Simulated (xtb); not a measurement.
# C3H10BP (SMILES CCCBP): GFN2-xTB

Aim: the electronic atomisation energy of C3H10BP at GFN2-xTB, from 5 runs. 

Program for the calculation: xtb 6.7.1.

10 further runs of the same task are left out: 10 set aside as unsound or not needed.

## (1) The system as given

C3H10BP: 15 atoms, total charge 0, spin state singlet. SMILES: `CCCBP`. The coordinates come from a GFN2-xTB relaxation. This is one conformer, not always the lowest.

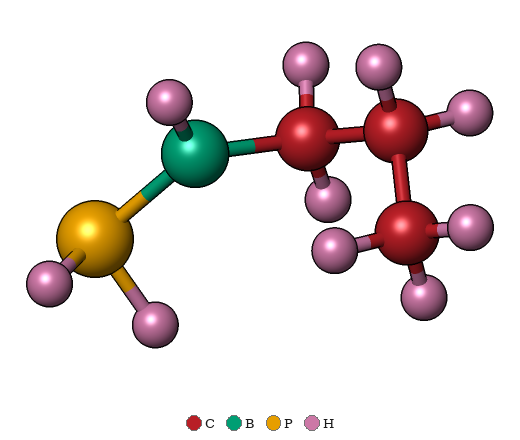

The structure, seen from a chosen angle (carbon red, boron teal, phosphorus amber, hydrogen pink).

## (2) Energy and gradient at GFN2-xTB

mol.xyz

```xyz
15

C     -0.70991000     0.44414000     1.58805000
C      0.57381000    -0.32365000     1.29643000
C      0.58785000    -0.84467000    -0.14701000
B      0.60696000     0.29305000    -1.24137000
P     -0.33094000     0.11225000    -2.84690000
H     -0.72361000     0.79966000     2.61615000
H     -0.79425000     1.30123000     0.92219000
H     -1.57840000    -0.19369000     1.43439000
H      0.65940000    -1.16076000     1.99392000
H      1.43193000     0.33259000     1.45434000
H     -0.24136000    -1.54732000    -0.27176000
H      1.50377000    -1.43220000    -0.28308000
H      1.33096000     1.20760000    -1.11791000
H     -1.53029000    -0.39348000    -2.38729000
H     -0.78592000     1.40523000    -3.01015000
```

On the command line:

```bash
$ xtb mol.xyz --json --gfn 2 --grad > run.log
```

Standard output:

```text
* xtb version 6.7.1
[...]
          :  # basis functions                  36          :
[...]
          :  # electrons                        30          :
[...]
          :  Hamiltonian                  GFN2-xTB          :
[...]
          :  net charge                          0          :
          :  unpaired electrons                  0          :
[...]
   *** convergence criteria satisfied after 12 iterations ***
[...]
         ::                     SUMMARY                     ::
         :::::::::::::::::::::::::::::::::::::::::::::::::::::
         :: total energy             -15.249015260564 Eh    ::
         :: gradient norm              0.000202851490 Eh/a0 ::
         :: HOMO-LUMO gap              3.200268022912 eV    ::
         ::.................................................::
         :: SCC energy               -15.446518794503 Eh    ::
         :: -> isotropic ES            0.022461195051 Eh    ::
         :: -> anisotropic ES          0.004754973393 Eh    ::
         :: -> anisotropic XC          0.007470801368 Eh    ::
         :: -> dispersion             -0.008480085627 Eh    ::
         :: repulsion energy           0.197503533938 Eh    ::
         :: add. restraining           0.000000000000 Eh    ::
         :: total charge               0.000000000000 e     ::
         :::::::::::::::::::::::::::::::::::::::::::::::::::::
[...]
        15        2.0000           -0.3762633             -10.2386 (HOMO)
        16                         -0.2586556              -7.0384 (LUMO)
[...]
     #   Z          covCN         q      C6AA      α(0)
     1   6 C        3.752    -0.102    22.501     6.764
     2   6 C        3.799    -0.049    21.461     6.596
     3   6 C        3.733    -0.139    23.281     6.887
     4   5 B        2.793     0.260    17.453     6.983
     5  15 P        2.919    -0.205   169.760    23.410
     6   1 H        0.925     0.034     2.535     2.490
     7   1 H        0.925     0.030     2.589     2.516
     8   1 H        0.925     0.034     2.532     2.489
     9   1 H        0.924     0.029     2.600     2.521
    10   1 H        0.924     0.029     2.594     2.519
    11   1 H        0.924     0.031     2.573     2.508
    12   1 H        0.924     0.047     2.360     2.403
    13   1 H        0.938    -0.095     5.383     3.627
    14   1 H        0.977     0.049     2.323     2.382
[...]
molecular dipole:
                 x           y           z       tot (Debye)
 q only:       -0.056      -0.009       0.272
   full:       -0.123       0.020       0.559       1.457
molecular quadrupole (traceless):
[...]
          | TOTAL ENERGY              -15.249015260564 Eh   |
          | GRADIENT NORM               0.000202851490 Eh/α |
          | HOMO-LUMO GAP               3.200268022912 eV   |
           -------------------------------------------------
[...]
```

Standard error:

```text
normal termination of xtb
```

Wall time 0.034 s (1 thread of Intel Xeon 6975P-C (Granite Rapids), shared host).

## (3) The B atom: the energy at GFN2-xTB

mol.coord

```
$coord
      0.000000000000      0.000000000000      0.000000000000  b
$end
```

Run the same way, it converges to -0.95244 Eh (log not shown).

## (4) The C atom: the energy at GFN2-xTB

detailed.inp

```
$chrg 0
$spin 2
$end
```

start.xyz

```xyz
1

C      0.00000000     0.00000000     0.00000000
```

Run the same way, it converges to -1.79330 Eh (log not shown).

## (5) The H atom: the energy at GFN2-xTB

coord

```
$coord
      0.000000000000      0.000000000000      0.000000000000  h
$end
```

Run the same way, it converges to -0.39348 Eh (log not shown).

## (6) The P atom: a single-point energy at GFN2-xTB

detailed.inp

```
$chrg 0
$spin 3
$end
```

input.xyz

```xyz
1

P      0.00000000     0.00000000     0.00000000
```

Run the same way, it converges to -2.37418 Eh (log not shown).

## (7) Summary of results

At GFN2-xTB:

| quantity | value |
| --- | --- |
| molecule: total energy | -15.24902 Eh |
| molecule: dipole moment | 1.46 D |
| molecule: HOMO energy | -10.24 eV |
| molecule: LUMO energy | -7.04 eV |
| molecule: HOMO–LUMO gap | 3.20 eV |
| molecule: dispersion energy | -22.26 kJ/mol |
| molecule: largest force on an atom | 0.005 eV/Å |
| molecule: mean polarisability (D4 model) | 76.5 bohr³ |
| B atom: total energy | -0.95244 Eh |
| B atom: dipole moment | 0.00 D |
| B atom: HOMO energy (partly filled) | -7.42 eV |
| B atom: LUMO energy | -7.42 eV |
| B atom: mean polarisability (D4 model) | 22.1 bohr³ |
| C atom: total energy | -1.79330 Eh |
| C atom: dipole moment | 0.00 D |
| C atom: HOMO energy (partly filled) | -12.88 eV |
| C atom: LUMO energy | -12.88 eV |
| C atom: mean polarisability (D4 model) | 12.3 bohr³ |
| H atom: total energy | -0.39348 Eh |
| H atom: dipole moment | 0.00 D |
| H atom: HOMO energy (partly filled) | -10.71 eV |
| H atom: mean polarisability (D4 model) | 5.0 bohr³ |
| P atom: total energy | -2.37418 Eh |
| P atom: dipole moment | 0.00 D |
| P atom: HOMO energy (partly filled) | -9.77 eV |
| P atom: LUMO energy | -0.13 eV |
| electronic atomisation energy | 70.959 eV |

What this shows: The method runs without spin polarisation, so open shells lack the exchange term that lowers high spin: such energies come out too high. Taking the molecule apart into free atoms costs 70.96 eV (1636 kcal/mol), before zero-point energy and without spin-orbit coupling. Tight-binding and semi-empirical models aren't fitted to free atoms, so this value can be far from the true one.
